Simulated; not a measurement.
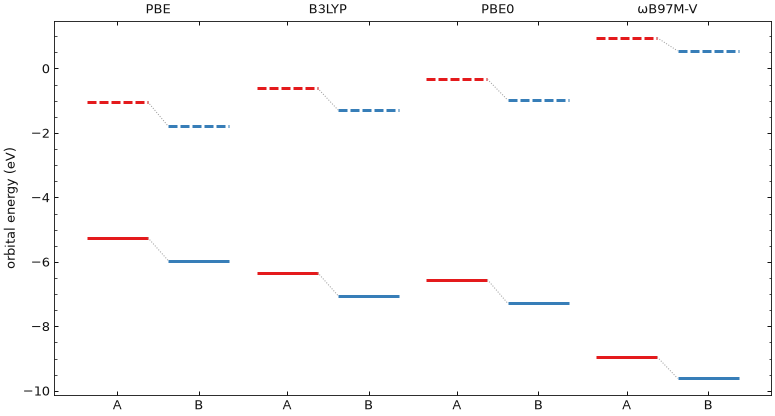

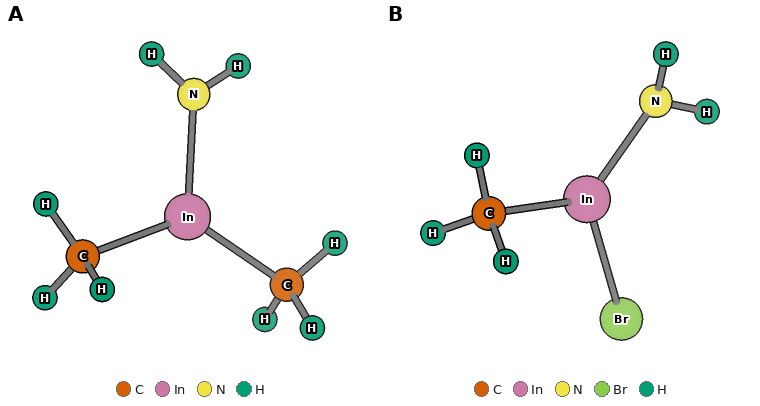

One change: A, C₂H₈InN (SMILES [CH3][In]([CH3])[NH2]), becomes B, CH₅BrInN (SMILES [CH3][In]([NH2])[Br]). CH₃ on In is replaced by Br. HOMO (solid) and LUMO (dashed) computed in def2-TZVPP at PBE0-D4/def2-TZVP geometries, both minima by their frequencies, gas phase. Empty levels above zero depend strongly on the basis.

> What does the change do to HOMO and LUMO?

PBE: the HOMO falls by 0.71 eV, the LUMO falls by 0.75 eV, and the separation goes from 4.21 to 4.17 eV. B3LYP: the HOMO falls by 0.71 eV, the LUMO falls by 0.68 eV, and the separation goes from 5.72 to 5.76 eV. PBE0: the HOMO falls by 0.74 eV, the LUMO falls by 0.65 eV, and the separation goes from 6.22 to 6.30 eV. ωB97M-V: the HOMO falls by 0.66 eV, the LUMO falls by 0.41 eV, and the separation goes from 9.90 to 10.16 eV.

> Do the functionals agree on the effect?

They agree on the direction for both levels; the HOMO shift lies between −0.74 and −0.66 eV and the LUMO shift between −0.75 and −0.41 eV, while the separations themselves differ by up to 6.0 eV between functionals.

Note: core potentials past krypton; spin-orbit coupling is left out, and with In it can shift these values.
